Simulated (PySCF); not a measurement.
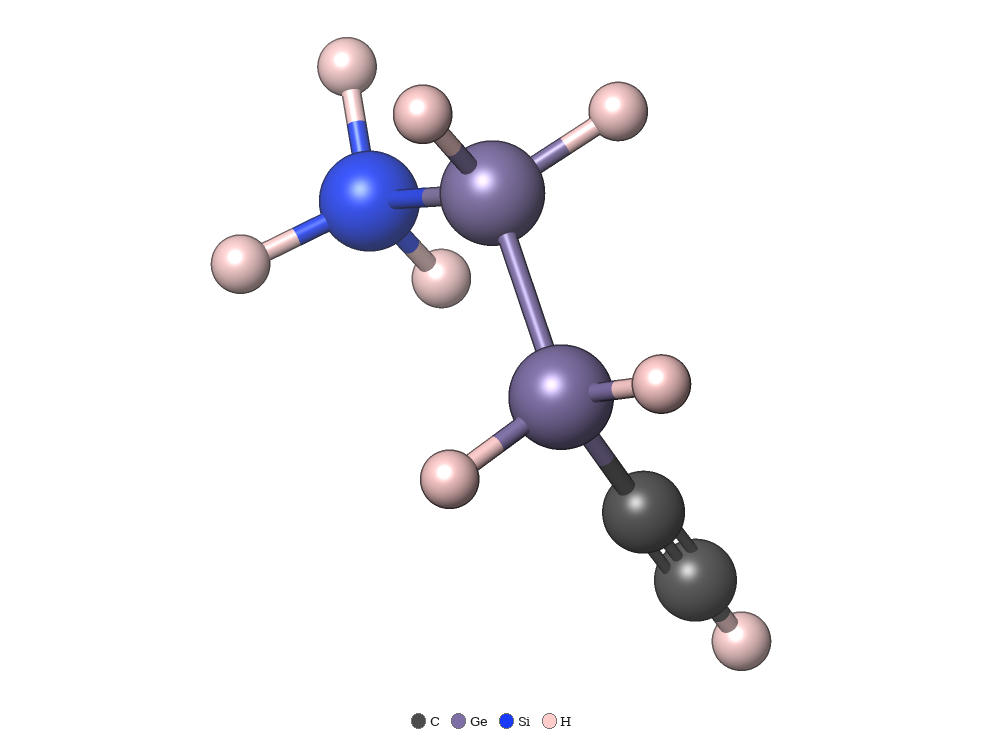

A ball-and-stick model of a molecule. Multiple sticks mark multiple bonds (one Kekulé form).

The geometry was computed by an optimisation with GFN2-xTB. No frequency run is at hand to confirm it as a minimum.

**Give the formula.**

C2H8Ge2Si, 13 atoms: 2 carbon, 8 hydrogen, 2 germanium and 1 silicon.

**What is the point group of this geometry?**

C1.

**What is its SMILES?**

C#[C][GeH2][GeH2][SiH3]

More results for the same structure follow; atom numbers are the same in all pictures, views and colours differ.

**Geometry**

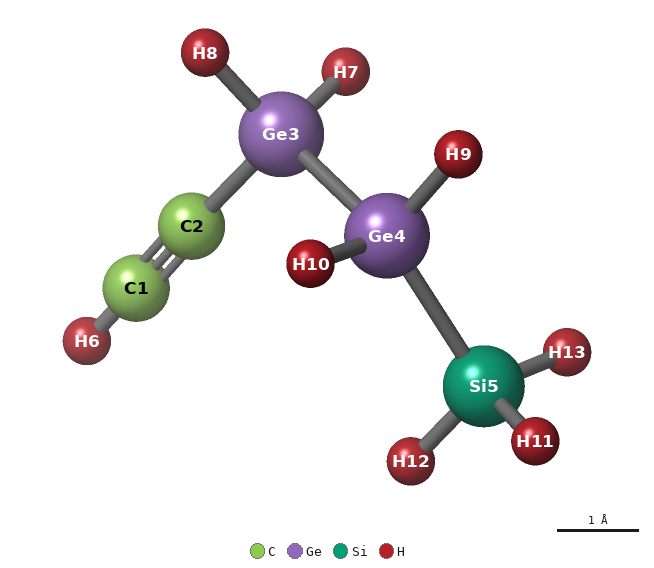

Atoms carry their numbers in the input. No frequency run is at hand to confirm it as a minimum.

**Describe the coordination of atom 1.**

C1 has 2 neighbours (C2 at 1.20, H6 at 1.05 Å); the arrangement is linear.

**Describe the coordination of atom 4.**

Ge4 has 4 neighbours (Ge3 at 2.40, Si5 at 2.35, H9 at 1.52, H10 at 1.52 Å); the arrangement is tetrahedral.

**How are the neighbours of atom 3 arranged?**

Ge3 has 4 neighbours (C2 at 1.90, Ge4 at 2.40, H7 at 1.51, H8 at 1.51 Å); the arrangement is tetrahedral.

**How are the neighbours of atom 5 arranged?**

Si5 has 4 neighbours (Ge4 at 2.35, H11 at 1.46, H12 at 1.46, H13 at 1.46 Å); the arrangement is tetrahedral.

**What is the dihedral angle C2–Ge3–Ge4–Si5?**

49° in size, that is gauche.

**Dipole moment**

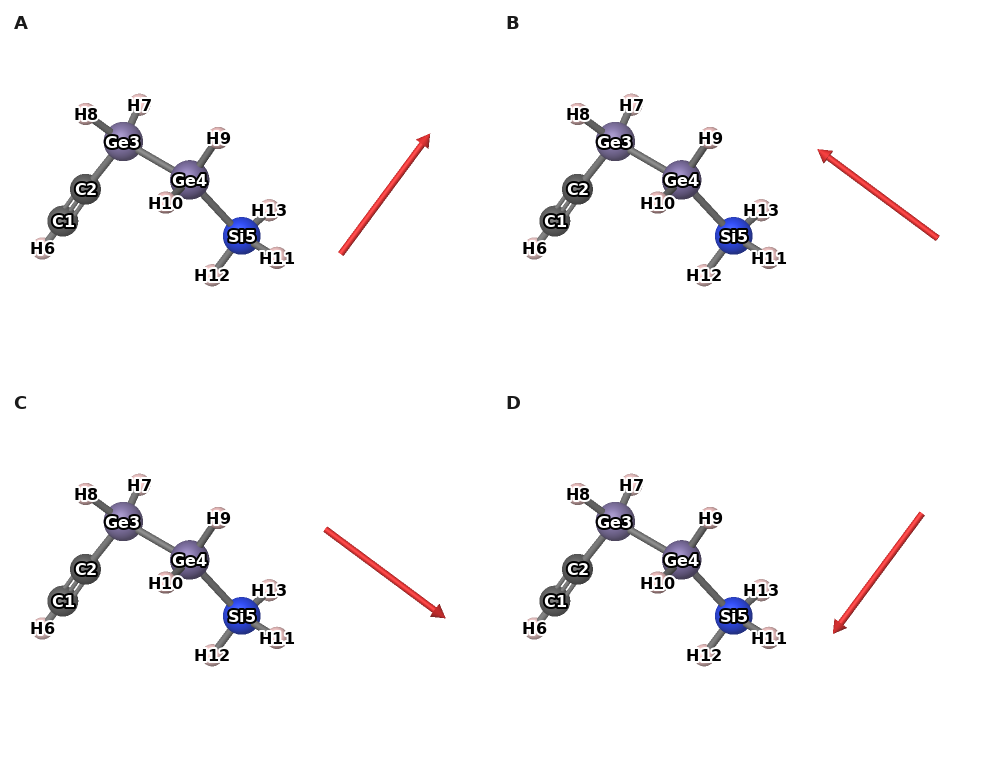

The same molecule four times, each with an arrow. No frequency run is at hand to confirm it as a minimum. Method: B3LYP/pcJ-1 (pcSseg-1 on Ge), gas phase (PySCF 2.14.0).

**Which arrow points along the dipole moment, from the negative to the positive end?**

C. The dipole moment is 0.89 D; it points from the side of H8 to the side of H11 (the outermost atoms at the two ends).

**Spin–spin coupling**

No frequency run is at hand to confirm it as a minimum. Method: B3LYP/pcJ-1 (pcSseg-1 on Ge) indirect spin-spin coupling, non-relativistic, gas phase (PySCF 2.14.0). Isotopes: 13C, 1H, 29Si.

Give the spin–spin coupling constants of these pairs, with the number of bonds between them: Si5/H13, Si5/H12, Si5/H11, Si5/H10, Si5/H9, Si5/H7, Si5/H8.

```csv
pair,bonds apart,J (Hz)
"Si5, H13",1,−213.3
"Si5, H12",1,−217.6
"Si5, H11",1,−217.4
"Si5, H10",2,−8.1
"Si5, H9",2,−8.2
"Si5, H7",3,0.8
"Si5, H8",3,−11.3
```

**Quadrupole coupling**

No frequency run is at hand to confirm it as a minimum. Electric field gradients from the ground-state density, B3LYP/pcJ-1 (pcSseg-1 on Ge) (PySCF 2.14.0), non-relativistic apart from any core potentials.

Give the largest field-gradient component, the quadrupole coupling constant and the asymmetry for 73Ge at Ge3 (Q = −196 mb), 73Ge at Ge4 (Q = −196 mb), 2H at H6 (Q = 2.86 mb), 2H at H7 (Q = 2.86 mb).

```json
{"atom": "Ge3", "V_zz (a.u.)": "0.771", "e²qQ/h (MHz)": "−35.5", "η": "0.25"}
{"atom": "Ge4", "V_zz (a.u.)": "0.424", "e²qQ/h (MHz)": "−19.55", "η": "0.71"}
{"atom": "H6", "V_zz (a.u.)": "0.374", "e²qQ/h (MHz)": "0.251", "η": "0.00"}
{"atom": "H7", "V_zz (a.u.)": "0.150", "e²qQ/h (MHz)": "0.101", "η": "0.01"}
```

The geometry is semi-empirical. Around Ge, Si such bond lengths and angles can be off by a tenth of an ångström or more and by several degrees, and values that hang on the shape move with them.

Cost: the PySCF run behind this (13 atoms in its input) took 91 s of wall time on one thread of Arm Neoverse V1, with a peak memory of 1.1 GiB. The host was shared, so the time is rough.
